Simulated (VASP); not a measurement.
# How a change of volume changes Ge

Strain engineering needs slopes: what does a change of volume do to the lattice and the band edges of Ge?

Main program and level: VASP 6.6.1; PBEsol; plane waves and PAW (Ge_d), in the first sound run; inputs show where later runs differ.

## Step 1: The starting structure

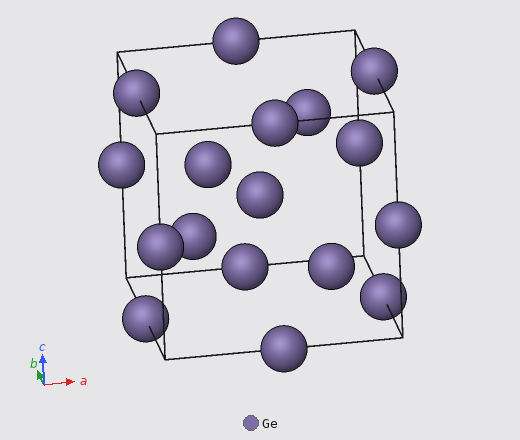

Start, viewed slightly off an axis; germanium purple. This picture shows the conventional cell, with its axes. Some periodic images of atoms are drawn too.

Coordinates:

```cif
data_structure
_symmetry_space_group_name_H-M 'Fd-3m:1'
_symmetry_Int_Tables_number 227
_cell_length_a 5.6580
_cell_length_b 5.6580
_cell_length_c 5.6580
_cell_angle_alpha 90.000
_cell_angle_beta 90.000
_cell_angle_gamma 90.000
_cell_volume 181.13
loop_
_atom_site_label
_atom_site_type_symbol
_atom_site_symmetry_multiplicity
_atom_site_Wyckoff_symbol
_atom_site_fract_x
_atom_site_fract_y
_atom_site_fract_z
_atom_site_occupancy
Ge1 Ge 8 b 0.00000 0.00000 0.50000 1
```

## Step 2: Relax the crystal, PBEsol

The series starts from the cell that this level prefers, so that zero strain is near zero stress.

Level: PBEsol; plane waves and PAW (Ge_d).

INCAR

```
SYSTEM = Ge
PREC = Accurate
ENCUT = 470
EDIFF = 1E-07
NELM = 120
ISMEAR = 0
SIGMA = 0.02
LREAL = .FALSE.
ALGO = Normal
GGA = PS
NBANDS = 20
LASPH = .TRUE.
LORBIT = 11
LWAVE = .FALSE.
LCHARG = .FALSE.
KPAR = 12
IBRION = 2
NSW = 40
ISIF = 3
EDIFFG = -0.005
POTIM = 0.4
```

POSCAR

```
Ge
1.0
    0.0000000000      2.8290000000      2.8290000000
    2.8290000000      0.0000000000      2.8290000000
    2.8290000000      2.8290000000      0.0000000000
Ge
2
Direct
    0.0000000000      0.0000000000      0.0000000000
    0.2500000000      0.2500000000      0.2500000000
```

KPOINTS

```
Automatic mesh
0
Gamma
9 9 9
0 0 0
```

Potentials, in the order of the species: Ge_d (PBE family, release 64).

Command:

```
mpirun -np 12 vasp_std
```

What it wrote:

```text
[banner, memory and clock lines left out]
running   12 mpi-ranks, on    1 nodes
[...]
|                                                                             |
|           W    W    AA    RRRRR   N    N  II  N    N   GGGG   !!!           |
|           W    W   A  A   R    R  NN   N  II  NN   N  G    G  !!!           |
|           W    W  A    A  R    R  N N  N  II  N N  N  G       !!!           |
|           W WW W  AAAAAA  RRRRR   N  N N  II  N  N N  G  GGG   !            |
|           WW  WW  A    A  R   R   N   NN  II  N   NN  G    G                |
|           W    W  A    A  R    R  N    N  II  N    N   GGGG   !!!           |
|                                                                             |
|     For optimal performance we recommend to set                             |
|       NCORE = 2 up to number-of-cores-per-socket                            |
|     NCORE specifies how many cores store one orbital (NPAR=cpu/NCORE).      |
|     This setting can greatly improve the performance of VASP for DFT.       |
[...]
DAV:  12    -0.986720076849E+01    0.32587E-06   -0.11601E-06  1832   0.202E-02    0.292E-04
DAV:  13    -0.986720072503E+01    0.43463E-07   -0.25220E-08   972   0.191E-03
   1 F= -.98672007E+01 E0= -.98671766E+01  d E =-.986720E+01
[...]
N       E                     dE             d eps       ncg     rms          rms(c)
DAV:   1    -0.987787165336E+01   -0.10671E-01   -0.13955E-01  1916   0.728E+00    0.599E-01
DAV:   2    -0.987012961195E+01    0.77420E-02   -0.10020E-02  1828   0.195E+00    0.297E-01
DAV:   3    -0.986767341224E+01    0.24562E-02   -0.38716E-03  1868   0.106E+00    0.698E-02
DAV:   4    -0.986749086428E+01    0.18255E-03   -0.46365E-04  1808   0.414E-01    0.149E-02
DAV:   5    -0.986748796928E+01    0.28950E-05   -0.30941E-05  1652   0.104E-01    0.107E-02
DAV:   6    -0.986748735554E+01    0.61374E-06   -0.18381E-06  1796   0.239E-02    0.613E-04
DAV:   7    -0.986748727257E+01    0.82970E-07   -0.95224E-08   964   0.523E-03
   2 F= -.98674873E+01 E0= -.98674661E+01  d E =-.286548E-03
 trial-energy change:   -0.000287  1 .order   -0.000299   -0.000583   -0.000016
 step:   1.0321(harm=  1.0277)  dis= 0.00000  next Energy=    -9.867488 (dE=-0.287E-03)
 reached required accuracy - stopping structural energy minimisation
```

It took 11 s on 12 MPI ranks of AMD EPYC 7R43, shared host; peak memory 1.8 GiB; 2 min of CPU time.

Lines that name or quote the potential files are left out of all logs, and their timing lines are given in words.

OUTCAR, selected parts (step 2):

```text
  Total        0.0027003      0.0027003      0.0027003      0.0000000      0.0000000     -0.0000000
  in kB        0.0949888      0.0949888      0.0949888      0.0000000      0.0000000     -0.0000000
  external PRESSURE =       0.0949888 kB  Pullay stress =       0.0000000 kB

 POSITION                                       TOTAL-FORCE (eV/Angst)
 -----------------------------------------------------------------------------------
      0.00000      0.00000      0.00000        -0.000000     -0.000000     -0.000000
      1.41724      1.41724      1.41724         0.000000      0.000000      0.000000
 -----------------------------------------------------------------------------------
    total drift:                                0.000000      0.000000      0.000000

  FREE ENERGIE OF THE ION-ELECTRON SYSTEM (eV)
  ---------------------------------------------------
  free  energy   TOTEN  =        -9.8674872726 eV

  energy  without entropy=       -9.8674449507  energy(sigma->0) =       -9.86746611

 reached required accuracy - stopping structural energy minimisation

[... 3 further parts left out ...]
[key lines of the parts left out:]
E-fermi :   4.8111
```

This run gave:

- energy(sigma→0) of the program: -9.8675 eV
- stress, compression positive: xx, yy, zz 0.01, 0.01, 0.01 GPa
- volume: 45.546 Å³
- ionic steps: 2

## Step 3: Relax at fixed volume, PBEsol

One member in full: the volume is scaled by 1.015, and the cell is held.

Level: PBEsol; plane waves and PAW (Ge_d).

Edit INCAR of step 2 so:

```diff
@@ -15,7 +15,8 @@
 LCHARG = .FALSE.
-KPAR = 12
+KPAR = 3
 IBRION = 2
 NSW = 40
-ISIF = 3
-EDIFFG = -0.005
+ISIF = 2
+EDIFFG = -0.004
 POTIM = 0.4
+MAXMIX = 40
```

POSCAR

```
Ge
1.0
    0.0000000000      2.8485794579      2.8485794579
    2.8485794579      0.0000000000      2.8485794579
    2.8485794579      2.8485794579      0.0000000000
Ge
2
Direct
    0.0000000000      0.0000000000      0.0000000000
    0.2500000000      0.2500000000      0.2500000000
```

KPOINTS is that of step 2.

Command:

```
mpirun -np 3 vasp_std
```

What it wrote:

```text
[banner, memory and clock lines left out]
running    3 mpi-ranks, on    1 nodes
[...]
[... a notice as in an earlier step ...]

 LDA part: xc-table for (Slater+PW92), standard interpolation
 POSCAR, INCAR and KPOINTS ok, starting setup
[...]
entering main loop
       N       E                     dE             d eps       ncg     rms          rms(c)
DAV:   1     0.174649681330E+03    0.17465E+03   -0.14131E+04  1488   0.358E+03
DAV:   2     0.145341041913E+02   -0.16012E+03   -0.15582E+03  1404   0.556E+02
DAV:   3    -0.923032121497E+01   -0.23764E+02   -0.23572E+02  1592   0.141E+02
DAV:   4    -0.999737850587E+01   -0.76706E+00   -0.76655E+00  1588   0.297E+01
[...]
DAV:  11    -0.986652399208E+01   -0.81188E-06   -0.60431E-06  1912   0.407E-02    0.188E-03
DAV:  12    -0.986652375445E+01    0.23763E-06   -0.10304E-06  1816   0.189E-02    0.266E-04
DAV:  13    -0.986652370641E+01    0.48034E-07   -0.24044E-08   960   0.167E-03
   1 F= -.98665237E+01 E0= -.98665025E+01  d E =-.986652E+01
[...]
reached required accuracy - stopping structural energy minimisation
```

Run time: 11 s. Hardware: 3 MPI ranks; peak memory 0.38 GiB; 31 s of CPU time.

From OUTCAR (step 3):

```text
  Total       -0.2922070     -0.2922070     -0.2922070      0.0000000      0.0000000     -0.0000000
  in kB      -10.1271251    -10.1271251    -10.1271251      0.0000000      0.0000000     -0.0000000
  external PRESSURE =     -10.1271251 kB  Pullay stress =       0.0000000 kB

 POSITION                                       TOTAL-FORCE (eV/Angst)
 -----------------------------------------------------------------------------------
      0.00000      0.00000      0.00000         0.000000     -0.000000      0.000000
      1.42429      1.42429      1.42429        -0.000000      0.000000     -0.000000
 -----------------------------------------------------------------------------------
    total drift:                                0.000000      0.000000      0.000000

  FREE ENERGIE OF THE ION-ELECTRON SYSTEM (eV)
  ---------------------------------------------------
  free  energy   TOTEN  =        -9.8665237064 eV

  energy  without entropy=       -9.8664813848  energy(sigma->0) =       -9.86650255

[... 2 parts as in an earlier step ...]

[... 2 further parts left out ...]
[key lines of the parts left out:]
E-fermi :   4.6685
```

Numbers from this step:

```
energy(sigma→0) of the program : -9.8665 eV
stress, compression positive   : xx, yy, zz -1.01, -1.01, -1.01 GPa
ionic steps                    : 1
```

## Step 4: Band edges, TB-mBJ with spin-orbit coupling

Short lines in KPOINTS_OPT sample the zone centre along and across the axis, for masses, and the other valleys.

Level: TB-mBJ, spin-orbit coupling; plane waves and PAW (Ge_d).

INCAR

```
SYSTEM = Ge
PREC = Accurate
ENCUT = 470
EDIFF = 1E-06
NELM = 150
ISMEAR = 0
SIGMA = 0.02
LREAL = .FALSE.
ALGO = Normal
METAGGA = MBJ
LASPH = .TRUE.
LNONCOLLINEAR = .TRUE.
MAGMOM = 0 0 0 0 0 0
NBANDS = 38
GGA_COMPAT = .FALSE.
LSORBIT = .TRUE.
LWAVE = .FALSE.
LCHARG = .FALSE.
KPAR = 3
```

POSCAR is that of step 3.

KPOINTS

```
Automatic mesh
0
Gamma
7 7 7
0 0 0
```

KPOINTS_OPT

```
Line mode
6
Line-mode
Reciprocal
  0.00000000   0.00000000   0.00000000
  0.02266828   0.02266828   0.00000000

  0.00000000   0.00000000   0.00000000
  0.00000000  -0.02266828  -0.02266828

  0.31000000   0.31000000   0.00000000
  0.50000000   0.50000000   0.00000000

  0.00000000   0.31000000   0.31000000
  0.00000000   0.50000000   0.50000000

  0.45000000   0.45000000   0.45000000
  0.50000000   0.50000000   0.50000000

  0.45000000   0.00000000   0.00000000
  0.50000000   0.00000000   0.00000000

  0.42500000   0.42500000   0.00000000
  0.42500000   0.44766828   0.02266828

  0.50000000   0.50000000   0.50000000
  0.48397111   0.51602889   0.50000000
```

Command:

```
mpirun -np 3 vasp_ncl
```

What it wrote:

```text
[banner, memory and clock lines left out]
running    3 mpi-ranks, on    1 nodes
[...]
[... a notice as in an earlier step ...]

 LDA part: xc-table for (None), standard interpolation
 POSCAR, INCAR and KPOINTS ok, starting setup
[...]
entering main loop
       N       E                     dE             d eps       ncg     rms          rms(c)
DAV:   1     0.477328600114E+03    0.47733E+03   -0.12719E+04  1756   0.375E+03
DAV:   2     0.263599089477E+03   -0.21373E+03   -0.20594E+03  1520   0.816E+02
DAV:   3     0.221450853139E+03   -0.42148E+02   -0.41618E+02  1712   0.198E+02
DAV:   4     0.219000609177E+03   -0.24502E+01   -0.24449E+01  1804   0.560E+01
[...]
DAV:  24     0.219587433982E+03   -0.31277E-04   -0.54296E-10   760   0.217E-04    0.278E-05
DAV:  25     0.219587432948E+03   -0.10343E-05   -0.23090E-10   760   0.134E-04    0.299E-05
DAV:  26     0.219587432531E+03   -0.41621E-06   -0.94161E-11   760   0.998E-05
   1 F= 0.21958743E+03 E0= 0.21958743E+03  d E =-.462341E-24  mag=    -0.0000    -0.0000     0.0000
 Start KPOINTS_OPT (optional k-point list driver)
k-point batch [1-20\48]
       N       E                     dE             ncg
DAV:   1    -0.279699541247E+04   -0.86483E+04     1832
DAV:   2    -0.704696554407E+04   -0.42500E+04     1520
DAV:   3    -0.788353325908E+04   -0.83657E+03     1756
DAV:   4    -0.793108655270E+04   -0.47553E+02     1736
[...]
DAV:   8    -0.793229660536E+04   -0.64922E-04     1964
DAV:   9    -0.793229660809E+04   -0.27348E-05     1204
DAV:  10    -0.793229660824E+04   -0.14672E-06      892
[...]
k-point batch [41-48\48]
       N       E                     dE             ncg
DAV:   1     0.806144538156E+04   -0.73881E+04      730
DAV:   2     0.632688435806E+04   -0.17346E+04      608
DAV:   3     0.599348119252E+04   -0.33340E+03      638
DAV:   4     0.597426683454E+04   -0.19214E+02      692
[...]
DAV:   8     0.597372668690E+04   -0.45436E-04      816
DAV:   9     0.597372668422E+04   -0.26828E-05      560
DAV:  10     0.597372668406E+04   -0.16074E-06      456
```

Elapsed: 2.7 min, on 3 MPI ranks; peak memory 0.85 GiB; 8 min of CPU time.

Parts of OUTCAR (step 4):

```text
  LATTYP: Found a face centered cubic cell.
 ALAT       =     5.6971589158

 Subroutine GETGRP returns: Found 48 space group operations
 (whereof 24 operations were pure point group operations)

The static configuration has the point symmetry T_d .
 The point group associated with its full space group is O_h .

 Found     20 irreducible k-points:

   k-points           NKPTS =     20   k-points in BZ     NKDIM =     20   number of bands    NBANDS=     38

   dimension x,y,z NGX =    28 NGY =   28 NGZ =   28
   dimension x,y,z NGXF=    56 NGYF=   56 NGZF=   56

   ENCUT  =  470.0 eV  34.54 Ry    5.88 a.u.   7.12  7.12  7.12*2*pi/ulx,y,z

   NELECT =      28.0000    total number of electrons

 E-fermi :   5.0395

 k-point     1 :       0.0000    0.0000    0.0000
  band No.  band energies     occupation
    ...
     24       4.6316      1.00000
     25       4.9033      1.00000
     26       4.9033      1.00000
     27       4.9033      1.00000
     28       4.9033      1.00000
     29       5.3900      0.00000
     30       5.3900      0.00000
     31       7.4983      0.00000
     32       7.4983      0.00000
     33       7.6973      0.00000
    ...

 k-point     2 :       0.1429    0.0000    0.0000
  band No.  band energies     occupation
    ...
     24       2.3371      1.00000
     25       4.3455      1.00000
     26       4.3455      1.00000
     27       4.5215      1.00000
     28       4.5215      1.00000
     29       6.2509      0.00000
     30       6.2509      0.00000
     31       8.0900      0.00000
     32       8.0900      0.00000
     33       8.2243      0.00000
    ...

  Total     -210.5141103   -210.5141103   -210.5141103      0.0000000      0.0000000     -0.0000000
  in kB    -7295.8648977  -7295.8648977  -7295.8648977      0.0000000      0.0000000     -0.0000000
  external PRESSURE =   -7295.8648977 kB  Pullay stress =       0.0000000 kB

 POSITION                                       TOTAL-FORCE (eV/Angst)
 -----------------------------------------------------------------------------------
      0.00000      0.00000      0.00000         0.000000      0.000000      0.000000
      1.42429      1.42429      1.42429        -0.000000     -0.000000     -0.000000
 -----------------------------------------------------------------------------------
    total drift:                                0.000000      0.000000      0.000000

  FREE ENERGIE OF THE ION-ELECTRON SYSTEM (eV)
  ---------------------------------------------------
  free  energy   TOTEN  =       219.5874325314 eV

  energy  without entropy=      219.5874325314  energy(sigma->0) =      219.58743253

 Spin-Orbit-Coupling matrix elements
 Ion:    1  E_soc:     -0.0169343
 Ion:    2  E_soc:     -0.0169343

[... 1 part as in an earlier step ...]

[... 7 further parts left out ...]
```

## Step 5: Band edges, r2SCAN with spin-orbit coupling

Short lines in KPOINTS_OPT sample the zone centre along and across the axis, for masses, and the other valleys.

Level: r2SCAN, spin-orbit coupling; plane waves and PAW (Ge_d).

Edit INCAR of step 4 so:

```diff
@@ -4,3 +4,3 @@
 EDIFF = 1E-06
-NELM = 150
+NELM = 100
 ISMEAR = 0
@@ -9,3 +9,3 @@
 ALGO = Normal
-METAGGA = MBJ
+METAGGA = R2SCAN
 LASPH = .TRUE.
```

POSCAR is that of step 4.

KPOINTS is that of step 4.

KPOINTS_OPT is that of step 4.

Command:

```
mpirun -np 3 vasp_ncl
```

What it wrote:

```text
[... set-up lines as in an earlier step ...]
 entering main loop
       N       E                     dE             d eps       ncg     rms          rms(c)
DAV:   1     0.239507735279E+03    0.23951E+03   -0.13297E+04  1780   0.393E+03
DAV:   2     0.161987318593E+02   -0.22331E+03   -0.21525E+03  1520   0.849E+02
DAV:   3    -0.278019802954E+02   -0.44001E+02   -0.43457E+02  1732   0.205E+02
DAV:   4    -0.303839882768E+02   -0.25820E+01   -0.25756E+01  1734   0.582E+01
[...]
DAV:  14    -0.277394035102E+02   -0.31277E-05   -0.25592E-06  1388   0.321E-02    0.229E-03
DAV:  15    -0.277394046492E+02   -0.11390E-05   -0.15636E-06  1382   0.283E-02    0.141E-03
DAV:  16    -0.277394041517E+02    0.49748E-06   -0.96599E-08   796   0.364E-03
   1 F= -.27739404E+02 E0= -.27739404E+02  d E =-.419601E-07  mag=     0.0000     0.0000     0.0000
 Start KPOINTS_OPT (optional k-point list driver)
k-point batch [1-20\48]
       N       E                     dE             ncg
DAV:   1    -0.298976099656E+04   -0.88411E+04     1844
DAV:   2    -0.733681517202E+04   -0.43471E+04     1520
DAV:   3    -0.820372635095E+04   -0.86691E+03     1754
DAV:   4    -0.825265151476E+04   -0.48925E+02     1694
[...]
DAV:   8    -0.825364044651E+04   -0.48089E-04     1824
DAV:   9    -0.825364044823E+04   -0.17209E-05     1114
DAV:  10    -0.825364044834E+04   -0.11068E-06      838
[...]
k-point batch [41-48\48]
       N       E                     dE             ncg
DAV:   1     0.799389137112E+04   -0.74556E+04      722
DAV:   2     0.621029182348E+04   -0.17836E+04      608
DAV:   3     0.586057781003E+04   -0.34971E+03      644
DAV:   4     0.584056498645E+04   -0.20013E+02      686
[...]
DAV:   8     0.584012293771E+04   -0.28757E-04      732
DAV:   9     0.584012293637E+04   -0.13409E-05      592
DAV:  10     0.584012293629E+04   -0.76652E-07      444
```

The job ended after 5.8 min (3 MPI ranks; peak memory 0.8 GiB).

From OUTCAR (step 5):

```text
  Total       -0.3028823     -0.3028823     -0.3028823     -0.0000000      0.0000000      0.0000000
  in kB      -10.4971033    -10.4971033    -10.4971033     -0.0000000      0.0000000      0.0000000
  external PRESSURE =     -10.4971033 kB  Pullay stress =       0.0000000 kB

 POSITION                                       TOTAL-FORCE (eV/Angst)
 -----------------------------------------------------------------------------------
      0.00000      0.00000      0.00000         0.000000     -0.000000     -0.000000
      1.42429      1.42429      1.42429        -0.000000      0.000000      0.000000
 -----------------------------------------------------------------------------------
    total drift:                                0.000000      0.000000      0.000000

  FREE ENERGIE OF THE ION-ELECTRON SYSTEM (eV)
  ---------------------------------------------------
  free  energy   TOTEN  =       -27.7394041517 eV

  energy  without entropy=      -27.7394041098  energy(sigma->0) =      -27.73940413

[... 2 parts as in an earlier step ...]

[... 1 further part left out ...]
[key lines of the parts left out:]
E-fermi :   4.7528
```

Read from the output:

- energy(sigma→0) of the program: -27.7394 eV
- stress, compression positive: xx, yy, zz -1.05, -1.05, -1.05 GPa

The run ends at a pressure of -1.05 GPa.

[end of part 1 of 2]

[Lines on the potential files, build, host, timing and source positions are cut from VASP's logs without a mark.]

[Logs are printed without paths, hosts, clocks, repeated set-up lines and the standing remarks that a program may print on its own settings, such as how far it seeks lower states.]

[Hosts, paths, dates, database ids (printed as entryN), source tags and the programs' standing remarks are cut or masked in the printed files.]

[In band tables of VASP the shares of atoms and orbitals are scaled to a sum of 1 inside the atoms' spheres.]
